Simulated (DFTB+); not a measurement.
Geometry relaxation, with input and output: C₂H₅AlBr (part 2 of 2)

C₂H₅AlBr, multiplicity 2; GFN1-xTB, R-SCC, dispersion built in (DFTB+ 25.1). The geometry comes from this level: PBE0-D4/def2-TZVP.

Geometry of the input (Å):
```
C  -0.2821  1.7387  -0.7658
Al -0.2747  -0.1572  -0.4881
C  0.5076  -1.0746  1.0313
Br -1.2794  -1.4064  -2.0966
H  -0.7327  2.2195  -1.6317
H  0.1622  2.4554  -0.0768
H  -0.2540  -1.6417  1.5747
H  1.2608  -1.7967  0.7031
H  0.9809  -0.3832  1.7327
```

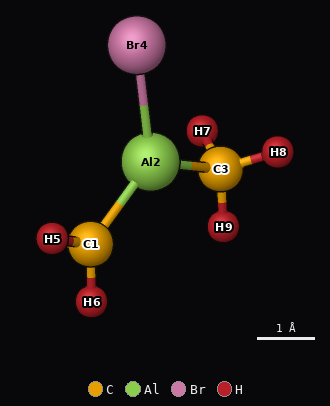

**Figure 1.** The geometry at step 5 of the log (ball-and-stick view, seen at a tilt; atoms are numbered from 1 in the order of the input).

### The program's output, continued
```
--------------------------------------------------------------------------------

***  Geometry step: 5

 iSCC Total electronic   Diff electronic      SCC error
    1   -0.12157700E+02    0.00000000E+00    0.22052343E-02
    2   -0.12157703E+02    0.14879264E-02    0.88965237E-03
    3   -0.12157704E+02   -0.37809087E-05    0.73655768E-03
    4   -0.12157704E+02   -0.23177460E-06    0.10357772E-03
    5   -0.12157704E+02   -0.38324330E-08    0.26779047E-04
    6   -0.12157704E+02   -0.86413987E-08    0.68653484E-05
    7   -0.12157704E+02   -0.32315484E-09    0.19591965E-05
    8   -0.12157704E+02   -0.29821479E-10    0.48618832E-07
    9   -0.12157704E+02   -0.67004180E-11    0.19124422E-07
   10   -0.12157704E+02   -0.35527137E-14    0.44858658E-08

Total Energy:                      -12.0526083547 H         -327.9682 eV
Extrapolated to 0K:                -12.0526083547 H         -327.9682 eV
Total Mermin free energy:          -12.0526083547 H         -327.9682 eV
Force related energy:              -12.0526083547 H         -327.9682 eV

total energy  -1.2052608E+01 H       energy change -9.2786809E-05 H
gradient norm  5.6758243E-03 H/a0    max. gradient  2.0083529E-03 H/a0
step length    3.3295315E-02 a0      max. step      1.5468481E-02 a0

--------------------------------------------------------------------------------

***  Geometry step: 6

 iSCC Total electronic   Diff electronic      SCC error
    1   -0.12157105E+02    0.00000000E+00    0.29961535E-02
    2   -0.12157114E+02    0.59905983E-03    0.79392475E-03
    3   -0.12157114E+02   -0.91372970E-05    0.41740504E-03
    4   -0.12157114E+02   -0.56334417E-06    0.21845265E-03
    5   -0.12157114E+02   -0.23099048E-07    0.26127565E-04
    6   -0.12157114E+02   -0.44057202E-08    0.10931274E-04
    7   -0.12157114E+02   -0.13400658E-09    0.62767808E-05
    8   -0.12157114E+02   -0.78804518E-10    0.60260303E-07
    9   -0.12157114E+02   -0.46796345E-10    0.28793158E-07
   10   -0.12157114E+02   -0.53290705E-14    0.25941459E-08

Total Energy:                      -12.0526639319 H         -327.9697 eV
Extrapolated to 0K:                -12.0526639319 H         -327.9697 eV
Total Mermin free energy:          -12.0526639319 H         -327.9697 eV
Force related energy:              -12.0526639319 H         -327.9697 eV

total energy  -1.2052664E+01 H       energy change -5.5577230E-05 H
gradient norm  4.0199524E-03 H/a0    max. gradient  1.4959754E-03 H/a0
step length    2.3813006E-02 a0      max. step      1.1316971E-02 a0

--------------------------------------------------------------------------------

***  Geometry step: 7

 iSCC Total electronic   Diff electronic      SCC error
    1   -0.12157319E+02    0.00000000E+00    0.15976480E-02
    2   -0.12157322E+02   -0.20473092E-03    0.54388805E-03
    3   -0.12157322E+02   -0.29854207E-05    0.36837502E-03
    4   -0.12157322E+02   -0.20523471E-06    0.12278284E-03
    5   -0.12157322E+02   -0.92837560E-08    0.10602926E-04
    6   -0.12157322E+02   -0.17589770E-08    0.46762047E-05
    7   -0.12157322E+02   -0.31107561E-10    0.10507542E-05
    8   -0.12157322E+02   -0.21017854E-10    0.29508208E-07
    9   -0.12157322E+02   -0.16502355E-11    0.57993410E-08

Total Energy:                      -12.0526883584 H         -327.9703 eV
Extrapolated to 0K:                -12.0526883584 H         -327.9703 eV
Total Mermin free energy:          -12.0526883584 H         -327.9703 eV
Force related energy:              -12.0526883584 H         -327.9703 eV

total energy  -1.2052688E+01 H       energy change -2.4426520E-05 H
gradient norm  3.5027159E-03 H/a0    max. gradient  1.2936236E-03 H/a0
step length    1.1643869E-02 a0      max. step      4.9101254E-03 a0

--------------------------------------------------------------------------------

***  Geometry step: 8

 iSCC Total electronic   Diff electronic      SCC error
    1   -0.12157806E+02    0.00000000E+00    0.79659307E-03
    2   -0.12157807E+02   -0.48359094E-03    0.58175483E-03
    3   -0.12157807E+02   -0.84942905E-06    0.36061037E-03
    4   -0.12157807E+02   -0.73956413E-07    0.12848096E-03
    5   -0.12157807E+02   -0.21316691E-08    0.41835452E-05
    6   -0.12157807E+02   -0.23136604E-08    0.10994984E-05
    7   -0.12157807E+02   -0.94360075E-11    0.50289843E-06
    8   -0.12157807E+02   -0.17852386E-11    0.18777461E-07
    9   -0.12157807E+02   -0.27533531E-12    0.19506970E-08

Total Energy:                      -12.0527103296 H         -327.9709 eV
Extrapolated to 0K:                -12.0527103296 H         -327.9709 eV
Total Mermin free energy:          -12.0527103296 H         -327.9709 eV
Force related energy:              -12.0527103296 H         -327.9709 eV

total energy  -1.2052710E+01 H       energy change -2.1971199E-05 H
gradient norm  3.1471949E-03 H/a0    max. gradient  1.6907272E-03 H/a0
step length    1.2200052E-02 a0      max. step      4.9035645E-03 a0

--------------------------------------------------------------------------------

***  Geometry step: 9

 iSCC Total electronic   Diff electronic      SCC error
    1   -0.12158290E+02    0.00000000E+00    0.51078920E-03
    2   -0.12158291E+02   -0.48366789E-03    0.34795880E-03
    3   -0.12158291E+02   -0.70925976E-07    0.17332618E-03
    4   -0.12158291E+02   -0.98759134E-08    0.49004685E-04
    5   -0.12158291E+02   -0.17612933E-09    0.79066302E-05
    6   -0.12158291E+02   -0.74632567E-09    0.11979058E-05
    7   -0.12158291E+02   -0.19603874E-10    0.10297819E-06
    8   -0.12158291E+02   -0.83488771E-12    0.66808939E-08

Total Energy:                      -12.0527288309 H         -327.9714 eV
Extrapolated to 0K:                -12.0527288309 H         -327.9714 eV
Total Mermin free energy:          -12.0527288309 H         -327.9714 eV
Force related energy:              -12.0527288309 H         -327.9714 eV

total energy  -1.2052729E+01 H       energy change -1.8501309E-05 H
gradient norm  2.4062024E-03 H/a0    max. gradient  1.5019610E-03 H/a0
step length    1.3483067E-02 a0      max. step      5.6966928E-03 a0

--------------------------------------------------------------------------------

***  Geometry step: 10

 iSCC Total electronic   Diff electronic      SCC error
    1   -0.12158449E+02    0.00000000E+00    0.87354416E-03
    2   -0.12158450E+02   -0.15829643E-03    0.21657339E-03
    3   -0.12158450E+02   -0.84782565E-06    0.73657500E-04
    4   -0.12158450E+02   -0.54452519E-07    0.18786876E-04
    5   -0.12158450E+02   -0.17357049E-08    0.56848702E-05
    6   -0.12158450E+02   -0.84542151E-10    0.27570091E-05
    7   -0.12158450E+02   -0.15868196E-10    0.12252466E-05
    8   -0.12158450E+02   -0.47961635E-13    0.10429014E-07
    9   -0.12158450E+02   -0.13731238E-11    0.78337226E-09

Total Energy:                      -12.0527379058 H         -327.9717 eV
Extrapolated to 0K:                -12.0527379058 H         -327.9717 eV
Total Mermin free energy:          -12.0527379058 H         -327.9717 eV
Force related energy:              -12.0527379058 H         -327.9717 eV

total energy  -1.2052738E+01 H       energy change -9.0748775E-06 H
gradient norm  1.5861609E-03 H/a0    max. gradient  7.8699564E-04 H/a0
step length    9.4633751E-03 a0      max. step      4.4071619E-03 a0

Geometry converged

--------------------------------------------------------------------------------
--------------------------------------------------------------------------------
Pre-SCC initialisation                 +       0.04 (  9.2%)       0.04 (  6.9%)
SCC                                    +       0.32 ( 71.2%)       0.46 ( 77.8%)
Post-SCC processing                    +       0.09 ( 19.1%)       0.09 ( 15.0%)
--------------------------------------------------------------------------------
Missing                                +       0.00 (  0.5%)       0.00 (  0.3%)
Total                                  =       0.45 (100.0%)       0.59 (100.0%)
--------------------------------------------------------------------------------
```

### Trajectory as extended XYZ (Å, eV, eV/Å), 11 frames, from step=0 to step=10
```
9
Properties=species:S:1:pos:R:3 step=0 energy=-327.94213
C    -0.2821    1.7387   -0.7658
Al   -0.2747   -0.1572   -0.4881
C     0.5076   -1.0746    1.0313
Br   -1.2794   -1.4064   -2.0966
H    -0.7327    2.2195   -1.6317
H     0.1622    2.4554   -0.0768
H    -0.2540   -1.6417    1.5747
H     1.2608   -1.7967    0.7031
H     0.9809   -0.3832    1.7327
9
Properties=species:S:1:pos:R:3 step=1 energy=-327.94906
C    -0.2822    1.7414   -0.7663
Al   -0.2731   -0.1554   -0.4855
C     0.5083   -1.0757    1.0328
Br   -1.2826   -1.4103   -2.1017
H    -0.7324    2.2208   -1.6313
H     0.1617    2.4560   -0.0777
H    -0.2543   -1.6420    1.5757
H     1.2618   -1.7972    0.7034
H     0.9813   -0.3837    1.7335
9
Properties=species:S:1:pos:R:3 step=2 energy=-327.95896
C    -0.2826    1.7487   -0.7681
Al   -0.2701   -0.1519   -0.4807
C     0.5109   -1.0800    1.0381
Br   -1.2916   -1.4214   -2.1162
H    -0.7318    2.2264   -1.6311
H     0.1607    2.4595   -0.0801
H    -0.2552   -1.6432    1.5795
H     1.2654   -1.7988    0.7047
H     0.9830   -0.3854    1.7366
9
Properties=species:S:1:pos:R:3 step=3 energy=-327.96131
C    -0.2829    1.7511   -0.7690
Al   -0.2704   -0.1520   -0.4812
C     0.5121   -1.0822    1.0406
Br   -1.2948   -1.4252   -2.1212
H    -0.7319    2.2301   -1.6317
H     0.1605    2.4623   -0.0807
H    -0.2555   -1.6441    1.5817
H     1.2673   -1.7998    0.7057
H     0.9841   -0.3865    1.7386
9
Properties=species:S:1:pos:R:3 step=4 energy=-327.96566
C    -0.2838    1.7562   -0.7711
Al   -0.2730   -0.1551   -0.4854
C     0.5148   -1.0870    1.0460
Br   -1.3007   -1.4322   -2.1305
H    -0.7323    2.2403   -1.6338
H     0.1603    2.4701   -0.0823
H    -0.2558   -1.6464    1.5874
H     1.2721   -1.8026    0.7087
H     0.9868   -0.3896    1.7437
9
Properties=species:S:1:pos:R:3 step=5 energy=-327.96818
C    -0.2845    1.7593   -0.7728
Al   -0.2763   -0.1593   -0.4908
C     0.5161   -1.0898    1.0490
Br   -1.3034   -1.4353   -2.1348
H    -0.7325    2.2485   -1.6353
H     0.1599    2.4761   -0.0838
H    -0.2552   -1.6484    1.5919
H     1.2754   -1.8049    0.7117
H     0.9889   -0.3926    1.7477
9
Properties=species:S:1:pos:R:3 step=6 energy=-327.96969
C    -0.2851    1.7610   -0.7741
Al   -0.2795   -0.1633   -0.4959
C     0.5164   -1.0909    1.0495
Br   -1.3038   -1.4356   -2.1355
H    -0.7324    2.2545   -1.6360
H     0.1593    2.4798   -0.0855
H    -0.2538   -1.6500    1.5951
H     1.2772   -1.8065    0.7148
H     0.9901   -0.3954    1.7504
9
Properties=species:S:1:pos:R:3 step=7 energy=-327.97036
C    -0.2855    1.7612   -0.7749
Al   -0.2808   -0.1649   -0.4980
C     0.5159   -1.0906    1.0486
Br   -1.3032   -1.4347   -2.1345
H    -0.7320    2.2571   -1.6356
H     0.1585    2.4807   -0.0870
H    -0.2522   -1.6508    1.5962
H     1.2773   -1.8072    0.7169
H     0.9904   -0.3972    1.7512
9
Properties=species:S:1:pos:R:3 step=8 energy=-327.97096
C    -0.2861    1.7611   -0.7758
Al   -0.2814   -0.1653   -0.4990
C     0.5150   -1.0899    1.0469
Br   -1.3026   -1.4338   -2.1335
H    -0.7314    2.2596   -1.6349
H     0.1573    2.4809   -0.0891
H    -0.2498   -1.6516    1.5972
H     1.2769   -1.8078    0.7195
H     0.9904   -0.3996    1.7516
9
Properties=species:S:1:pos:R:3 step=9 energy=-327.97146
C    -0.2868    1.7608   -0.7771
Al   -0.2813   -0.1644   -0.4990
C     0.5142   -1.0895    1.0454
Br   -1.3025   -1.4334   -2.1334
H    -0.7307    2.2626   -1.6341
H     0.1560    2.4809   -0.0915
H    -0.2471   -1.6527    1.5982
H     1.2763   -1.8085    0.7225
H     0.9903   -0.4022    1.7518
9
Properties=species:S:1:pos:R:3 step=10 energy=-327.97171
C    -0.2874    1.7607   -0.7781
Al   -0.2808   -0.1630   -0.4983
C     0.5140   -1.0897    1.0450
Br   -1.3030   -1.4338   -2.1341
H    -0.7304    2.2650   -1.6339
H     0.1551    2.4809   -0.0931
H    -0.2454   -1.6535    1.5990
H     1.2761   -1.8092    0.7244
H     0.9902   -0.4038    1.7520
```

### Summary

| quantity | value |
| --- | --- |
| outcome | converged |
| Mermin free energy | −12.052738 hartree |
| basis functions | 36 |
| largest force | 0.049 eV/Å |
| dipole moment | 3.47 D |
| hardware | 1 thread of Intel Xeon @ 2.50GHz (Skylake/Cascade Lake), 32 GiB of memory available, shared host |
| wall time | 0.67 s |
| peak memory | 0.071 GiB |

### Notes

Settings noted for this run: gtol. Further notes kept with the run: no spin polarisation.
